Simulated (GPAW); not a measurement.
# Across a slab of GeSe

GeSe (space group Fm3̄m, No. 225), a = 5.622 Å. An unrelaxed 11.2 Å thick slab with its faces normal to [001] was run with PBE in GPAW. The curves are averages over planes parallel to the faces: above, the electron density less that of free spherical atoms; below, what this does to the electrostatic potential. Grey lines mark the atomic planes; the vacuum lies on both sides.

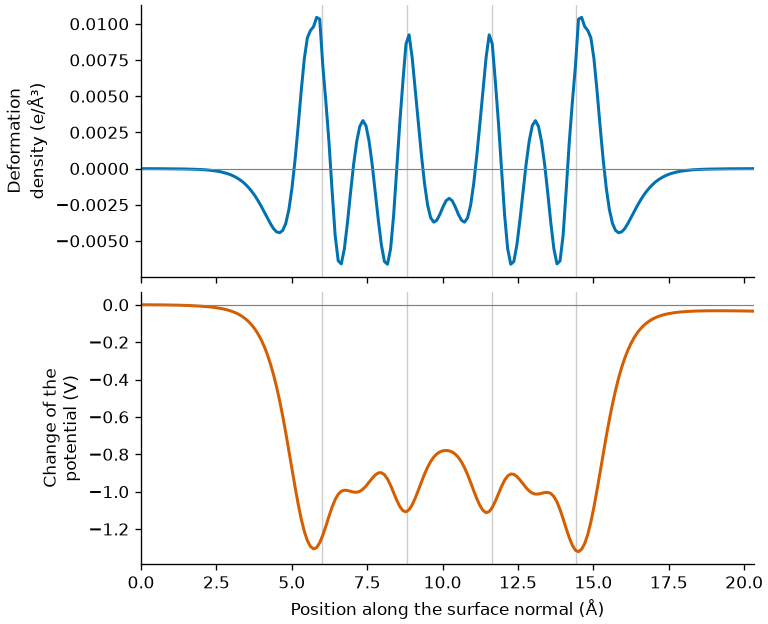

Averaged over the slab the potential changes by −1.02 V. Superposed free atoms alone have a mean inner potential of 15.72 V, so the slab comes to 14.70 V. The inner potential measures how far the electron clouds reach out, and bonding draws them in. The run says nothing on whether this crystal structure is the stable one.

Unless a measurement is named, the values are calculated.

What the underlying runs cost (GPAW, PBE, GeSe, cutoff 450 eV), all on 4 MPI ranks of Arm Neoverse V2, shared host:

| run | atoms | k-mesh | wall time |
| --- | --- | --- | --- |
| SCF and density | 2 | 6×6×6 | 3.5 s |
| slab of the crystal | – | 3×3×1 | 20 s |
